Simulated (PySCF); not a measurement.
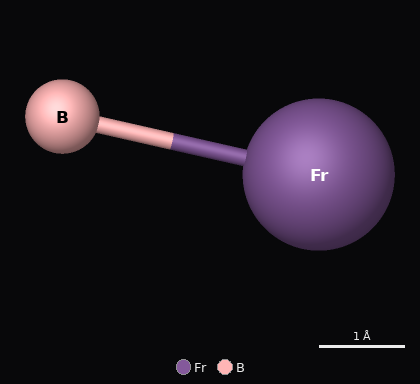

A diatomic species, drawn at its PBEsol/cc-pVTZ-DK/X2C (UKS) bond length. State: neutral, triplet. Singly occupied orbitals: π↑ σ↑. Program: PySCF 2.14.0; spin-free X2C-1e, Gaussian nucleus.

Give the equilibrium distance, the harmonic wavenumber and the dissociation energy to ground-configuration atoms with HF/cc-pVTZ-DK/X2C (UHF); PBE/cc-pVTZ-DK/X2C (UKS); PBEsol/cc-pVTZ-DK/X2C (UKS); r2SCAN/cc-pVTZ-DK/X2C (UKS).

The species is FrB.

```csv
level,r_e (Å),ω_e (cm⁻¹),D_e (eV)
HF/cc-pVTZ-DK/X2C (UHF),3.249,233,0.29
PBE/cc-pVTZ-DK/X2C (UKS),3.154,213,1.10
PBEsol/cc-pVTZ-DK/X2C (UKS),3.105,224,1.19
r2SCAN/cc-pVTZ-DK/X2C (UKS),3.144,221,1.14
```
